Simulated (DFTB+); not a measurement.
Geometry relaxation, with input and output: C4H9P (part 1 of 3)

The run: geometry relaxation of C4H9P, SMILES CP1CCC1. Method and program: DFTB2, R-SCC (DFTB+ 25.1).

The geometry comes from this level: GFN2-xTB.

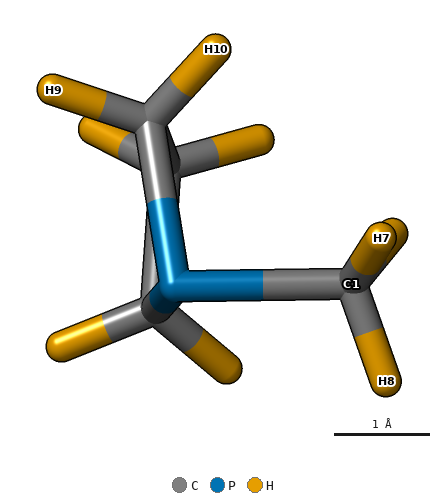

Fig. 1: The starting structure (stick view, seen at a tilt; atoms are numbered from 1 in the order of the input). Bond lengths as drawn: C–C 1.54 Å, C–H 1.09 Å and C–P 1.85 to 1.88 Å.

**Input (dftb_in.hsd)**
```
Geometry = xyzFormat {
  <<< "mol.xyz"
}

Driver = ConjugateGradient {
  MovedAtoms = 1:-1
  MaxForceComponent = 0.001
  MaxSteps = 100
  AppendGeometries = Yes
}

Hamiltonian = DFTB {
  SCC = Yes
  SlaterKosterFiles = Type2FileNames {
    Prefix = "slakos/"
    Separator = ""
    Suffix = ".spl"
    LowerCaseTypeName = Yes
  }
  MaxAngularMomentum {
    C = "p"
    P = "d"
    H = "s"
  }
}

Analysis {
  PrintForces = Yes
}

Options {
  WriteResultsTag = Yes
}

InputVersion = 25.1
```

**File mol.xyz**
```
14

C     -1.551000     1.082280    -0.156160
P      0.244320     1.148270    -0.617990
C      0.953640     0.329410     0.920070
C      0.737200    -1.079510     0.349590
C      0.470640    -0.655560    -1.101980
H     -1.806880     0.158680     0.357960
H     -1.776350     1.932210     0.486180
H     -2.146540     1.172240    -1.063270
H      2.009500     0.574780     1.034420
H      0.440070     0.552280     1.854340
H      1.591330    -1.747360     0.470970
H     -0.130590    -1.566430     0.794210
H     -0.382570    -1.125200    -1.589740
H      1.347210    -0.776080    -1.738600
```

Command:
```bash
dftb+ > run.log
```

**What the program printed**
```
|  DFTB+ development version (commit: a23bfb2)

Reading input file 'dftb_in.hsd'
Parser version: 14

--------------------------------------------------------------------------------
Reading SK-files:
./slakos/cc.spl
./slakos/cp.spl
./slakos/ch.spl
./slakos/pp.spl
./slakos/ph.spl
./slakos/hh.spl
Done.
WARNING!
-> This driver is deprecated and will be removed in future versions.
Please use the GeometryOptimisation driver instead.
Path: dftbplusinput/Driver/ConjugateGradient
Line: 5-10 (File: dftb_in.hsd)

Processed input in HSD format written to 'dftb_pin.hsd'

Starting initialization...
--------------------------------------------------------------------------------
OpenMP threads:              1
Chosen random seed:          10031595
Current stacksize:           unlimited
Mode:                        Conjugate gradient relaxation
Self consistent charges:     Yes
SCC-tolerance:                 0.100000E-04
Max. scc iterations:                    100
Shell resolved Hubbard:      No
Spin polarisation:           No
Nr. of up electrons:            15.000000
Nr. of down electrons:          15.000000
Periodic boundaries:         No
Electronic solver:           Relatively robust
Mixer:                       Broyden mixer
Mixing parameter:                  0.200000
Nr. of chrg. vec. in memory:            100
Max. SCC-cycles:                        100
Nr. of moved atoms:                      14
Max. nr. of geometry steps:             100
Force tolerance:               0.100000E-02
Electronic temperature:              0.100000E-07 H      0.272114E-06 eV
Initial charges:             Set automatically (system chrg:   0.000E+00)
Included shells:             C:  s, p
                             P:  s, p, d
                             H:  s
Extra options:
                             Mulliken analysis
Force type                   original

--------------------------------------------------------------------------------

***  Geometry step: 0

 iSCC Total electronic   Diff electronic      SCC error
    1   -0.12199670E+02    0.00000000E+00    0.32971910E+00
    2   -0.12201913E+02   -0.12199670E+02    0.23901018E+00
    3   -0.12203855E+02   -0.22424526E-02    0.24134039E-01
    4   -0.12203876E+02   -0.19420829E-02    0.27239409E-02
    5   -0.12203876E+02   -0.20972193E-04    0.18354980E-02
    6   -0.12203876E+02   -0.17892858E-06    0.16829559E-03
    7   -0.12203876E+02   -0.24353837E-06    0.36545151E-04
    8   -0.12203876E+02   -0.10247515E-07    0.20082975E-04
    9   -0.12203876E+02   -0.61252337E-10    0.10042184E-05

Total Energy:                      -12.0472782903 H         -327.8231 eV
Extrapolated to 0K:                -12.0472782903 H         -327.8231 eV
Total Mermin free energy:          -12.0472782903 H         -327.8231 eV
Force related energy:              -12.0472782903 H         -327.8231 eV

Maximal force component:             0.160836E-01
Averaged force norm:                 0.900510E-02

--------------------------------------------------------------------------------

***  Geometry step: 1

 iSCC Total electronic   Diff electronic      SCC error
    1   -0.12168594E+02    0.00000000E+00    0.34654656E-01
    2   -0.12168635E+02    0.35282425E-01    0.23301931E-01
    3   -0.12168663E+02   -0.41066067E-04    0.21407430E-02
    4   -0.12168664E+02   -0.28477894E-04    0.28778265E-03
    5   -0.12168664E+02   -0.66595791E-06    0.15885222E-03
    6   -0.12168664E+02   -0.10941577E-07    0.91820802E-04
    7   -0.12168664E+02   -0.28033256E-08    0.38843316E-05

Total Energy:                      -12.0463521906 H         -327.7979 eV
Extrapolated to 0K:                -12.0463521906 H         -327.7979 eV
Total Mermin free energy:          -12.0463521906 H         -327.7979 eV
Force related energy:              -12.0463521906 H         -327.7979 eV

Maximal force component:             0.352541E-01
Averaged force norm:                 0.179175E-01

--------------------------------------------------------------------------------

***  Geometry step: 2

 iSCC Total electronic   Diff electronic      SCC error
    1   -0.12188542E+02    0.00000000E+00    0.19207992E-01
    2   -0.12188553E+02   -0.19878052E-01    0.13073649E-01
    3   -0.12188561E+02   -0.11241097E-04    0.11561325E-02
    4   -0.12188562E+02   -0.82033777E-05    0.15513281E-03
    5   -0.12188562E+02   -0.18658222E-06    0.92149447E-04
    6   -0.12188562E+02   -0.26300917E-08    0.49080992E-04
    7   -0.12188562E+02   -0.74822815E-09    0.22100934E-05

Total Energy:                      -12.0484838228 H         -327.8559 eV
Extrapolated to 0K:                -12.0484838228 H         -327.8559 eV
Total Mermin free energy:          -12.0484838228 H         -327.8559 eV
Force related energy:              -12.0484838228 H         -327.8559 eV

Maximal force component:             0.102335E-01
Averaged force norm:                 0.567054E-02

--------------------------------------------------------------------------------

***  Geometry step: 3

 iSCC Total electronic   Diff electronic      SCC error
    1   -0.12178727E+02    0.00000000E+00    0.76076436E-02
    2   -0.12178728E+02    0.98346055E-02    0.53440614E-02
    3   -0.12178729E+02   -0.87295417E-06    0.39914146E-03
    4   -0.12178729E+02   -0.67214386E-06    0.10354170E-03
    5   -0.12178729E+02   -0.20165482E-07    0.53885811E-04
    6   -0.12178729E+02   -0.45070081E-09    0.13536279E-04
    7   -0.12178729E+02   -0.99115383E-10    0.11916349E-05

Total Energy:                      -12.0490198792 H         -327.8705 eV
Extrapolated to 0K:                -12.0490198792 H         -327.8705 eV
Total Mermin free energy:          -12.0490198792 H         -327.8705 eV
Force related energy:              -12.0490198792 H         -327.8705 eV

Maximal force component:             0.644084E-02
Averaged force norm:                 0.368958E-02

--------------------------------------------------------------------------------

***  Geometry step: 4

 iSCC Total electronic   Diff electronic      SCC error
    1   -0.12180065E+02    0.00000000E+00    0.10135502E-02
    2   -0.12180065E+02   -0.13362855E-02    0.71064728E-03
    3   -0.12180065E+02   -0.15768943E-07    0.54164180E-04
    4   -0.12180065E+02   -0.12020413E-07    0.13515960E-04
    5   -0.12180065E+02   -0.36905412E-09    0.36735019E-05

Total Energy:                      -12.0490336223 H         -327.8709 eV
Extrapolated to 0K:                -12.0490336223 H         -327.8709 eV
Total Mermin free energy:          -12.0490336223 H         -327.8709 eV
Force related energy:              -12.0490336223 H         -327.8709 eV

Maximal force component:             0.476694E-02
Averaged force norm:                 0.314055E-02

--------------------------------------------------------------------------------

***  Geometry step: 5

 iSCC Total electronic   Diff electronic      SCC error
    1   -0.12178763E+02    0.00000000E+00    0.45495242E-02
    2   -0.12178764E+02    0.13019263E-02    0.29821356E-02
    3   -0.12178764E+02   -0.86637295E-06    0.63430393E-03
    4   -0.12178764E+02   -0.50041831E-06    0.12922058E-03
    5   -0.12178764E+02   -0.21568333E-07    0.17189952E-04
    6   -0.12178764E+02   -0.80506446E-09    0.74921510E-05

Total Energy:                      -12.0494201134 H         -327.8814 eV
Extrapolated to 0K:                -12.0494201134 H         -327.8814 eV
Total Mermin free energy:          -12.0494201134 H         -327.8814 eV
Force related energy:              -12.0494201134 H         -327.8814 eV

Maximal force component:             0.316233E-02
Averaged force norm:                 0.260746E-02

--------------------------------------------------------------------------------

***  Geometry step: 6

 iSCC Total electronic   Diff electronic      SCC error
    1   -0.12176042E+02    0.00000000E+00    0.75797782E-02
    2   -0.12176045E+02    0.27220365E-02    0.49190583E-02
    3   -0.12176046E+02   -0.23935040E-05    0.10099264E-02
    4   -0.12176046E+02   -0.13664633E-05    0.20288594E-03
    5   -0.12176046E+02   -0.57239971E-07    0.46109023E-04
    6   -0.12176046E+02   -0.19228636E-08    0.12653594E-04
    7   -0.12176046E+02   -0.10660628E-09    0.11514090E-05

Total Energy:                      -12.0490474760 H         -327.8713 eV
Extrapolated to 0K:                -12.0490474760 H         -327.8713 eV
Total Mermin free energy:          -12.0490474760 H         -327.8713 eV
Force related energy:              -12.0490474760 H         -327.8713 eV

Maximal force component:             0.109358E-01
Averaged force norm:                 0.710277E-02

--------------------------------------------------------------------------------

***  Geometry step: 7

 iSCC Total electronic   Diff electronic      SCC error
    1   -0.12178287E+02    0.00000000E+00    0.60916309E-02
    2   -0.12178289E+02   -0.22410970E-02    0.39551472E-02
    3   -0.12178290E+02   -0.15152480E-05    0.83203745E-03
    4   -0.12178290E+02   -0.86802326E-06    0.16634373E-03
    5   -0.12178290E+02   -0.37113546E-07    0.27895308E-04
    6   -0.12178290E+02   -0.13555059E-08    0.97572932E-05

Total Energy:                      -12.0494431828 H         -327.8820 eV
Extrapolated to 0K:                -12.0494431828 H         -327.8820 eV
Total Mermin free energy:          -12.0494431828 H         -327.8820 eV
Force related energy:              -12.0494431828 H         -327.8820 eV

Maximal force component:             0.432493E-02
Averaged force norm:                 0.328474E-02

--------------------------------------------------------------------------------

***  Geometry step: 8

 iSCC Total electronic   Diff electronic      SCC error
    1   -0.12178808E+02    0.00000000E+00    0.45961371E-02
    2   -0.12178809E+02   -0.51810848E-03    0.33092172E-02
    3   -0.12178810E+02   -0.14919510E-05    0.93200032E-03
    4   -0.12178810E+02   -0.96121601E-06    0.10441423E-03
    5   -0.12178810E+02   -0.47138938E-07    0.31446623E-04
    6   -0.12178810E+02   -0.69499428E-09    0.51935909E-05

Total Energy:                      -12.0497363610 H         -327.8900 eV
Extrapolated to 0K:                -12.0497363610 H         -327.8900 eV
Total Mermin free energy:          -12.0497363610 H         -327.8900 eV
Force related energy:              -12.0497363610 H         -327.8900 eV

Maximal force component:             0.400444E-02
Averaged force norm:                 0.255061E-02

--------------------------------------------------------------------------------

***  Geometry step: 9

 iSCC Total electronic   Diff electronic      SCC error
    1   -0.12178793E+02    0.00000000E+00    0.36139735E-03
    2   -0.12178793E+02    0.17041813E-04    0.26015659E-03
    3   -0.12178793E+02   -0.93157997E-08    0.73103698E-04
    4   -0.12178793E+02   -0.59901009E-08    0.81084952E-05

Total Energy:                      -12.0497385034 H         -327.8901 eV
Extrapolated to 0K:                -12.0497385034 H         -327.8901 eV
Total Mermin free energy:          -12.0497385034 H         -327.8901 eV
Force related energy:              -12.0497385034 H         -327.8901 eV

Maximal force component:             0.334415E-02
Averaged force norm:                 0.233307E-02

--------------------------------------------------------------------------------

***  Geometry step: 10

 iSCC Total electronic   Diff electronic      SCC error
    1   -0.12183506E+02    0.00000000E+00    0.59836076E-02
    2   -0.12183508E+02   -0.47127441E-02    0.43192860E-02
    3   -0.12183509E+02   -0.19521888E-05    0.97030171E-03
    4   -0.12183509E+02   -0.13280330E-05    0.80136034E-04
    5   -0.12183509E+02   -0.64744709E-07    0.34671538E-04
    6   -0.12183509E+02   -0.16298678E-08    0.20042314E-04
    7   -0.12183509E+02   -0.76575191E-10    0.88429010E-06

Total Energy:                      -12.0496294491 H         -327.8871 eV
Extrapolated to 0K:                -12.0496294491 H         -327.8871 eV
Total Mermin free energy:          -12.0496294491 H         -327.8871 eV
Force related energy:              -12.0496294491 H         -327.8871 eV

Maximal force component:             0.105606E-01
Averaged force norm:                 0.460814E-02

--------------------------------------------------------------------------------

***  Geometry step: 11

 iSCC Total electronic   Diff electronic      SCC error
    1   -0.12180701E+02    0.00000000E+00    0.36232695E-02
    2   -0.12180702E+02    0.28082664E-02    0.26078018E-02
    3   -0.12180702E+02   -0.71794211E-06    0.57037125E-03
    4   -0.12180702E+02   -0.48784540E-06    0.49579178E-04
    5   -0.12180702E+02   -0.23292204E-07    0.17469226E-04
    6   -0.12180702E+02   -0.57514704E-09    0.11570732E-04
    7   -0.12180702E+02   -0.11866064E-10    0.53438163E-06

Total Energy:                      -12.0498284088 H         -327.8925 eV
Extrapolated to 0K:                -12.0498284088 H         -327.8925 eV
Total Mermin free energy:          -12.0498284088 H         -327.8925 eV
Force related energy:              -12.0498284088 H         -327.8925 eV

Maximal force component:             0.227588E-02
Averaged force norm:                 0.115714E-02

--------------------------------------------------------------------------------

***  Geometry step: 12

 iSCC Total electronic   Diff electronic      SCC error
    1   -0.12182779E+02    0.00000000E+00    0.28140700E-02
    2   -0.12182779E+02   -0.20766648E-02    0.20718075E-02
    3   -0.12182780E+02   -0.38345014E-06    0.60556752E-03
    4   -0.12182780E+02   -0.19719627E-06    0.27755362E-04
    5   -0.12182780E+02   -0.12873816E-07    0.77658181E-05

Total Energy:                      -12.0498479826 H         -327.8930 eV
Extrapolated to 0K:                -12.0498479826 H         -327.8930 eV
Total Mermin free energy:          -12.0498479826 H         -327.8930 eV
Force related energy:              -12.0498479826 H         -327.8930 eV

Maximal force component:             0.261471E-02
Averaged force norm:                 0.188060E-02

--------------------------------------------------------------------------------

***  Geometry step: 13
```

Run time: the DFTB+ run behind this (14 atoms in its input) took 0.32 s on one thread of Intel Xeon at 2.7 GHz. The host was shared, so the time is rough.
